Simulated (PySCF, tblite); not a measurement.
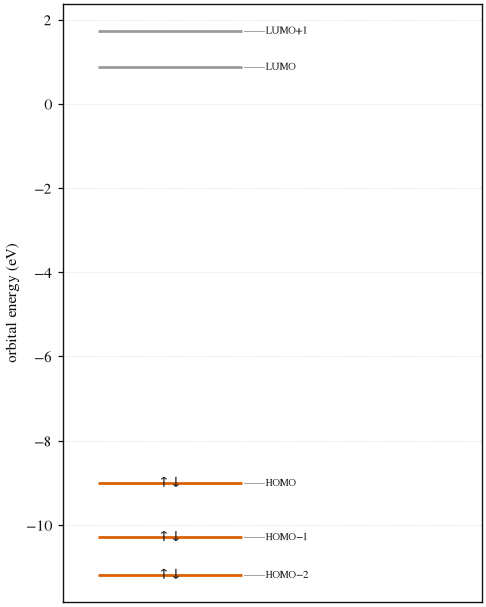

Kohn-Sham orbital energies near the frontier, ωB97X-D/def2-SVPD, PySCF, at a GFN2-xTB geometry (a minimum by its frequencies), isolated molecule; empty levels in grey, levels within 0.03 eV side by side.

Which molecule has this level scheme?
A. C₄H₁₃BN₂, SMILES CC[B@H-]1NCC[NH2+]1
B. C₄H₁₃BN₂, SMILES C[NH2+][B@H-]1CCN1C
C. C₄H₉BO₂Si, SMILES CB1OCOC=C1[SiH3]

Option C. HOMO −9.01 eV, LUMO 0.87 eV, separation 9.88 eV.

Caveats: the tight-binding geometry is rougher than a DFT one and adds to the error; empty levels above zero depend strongly on the basis.
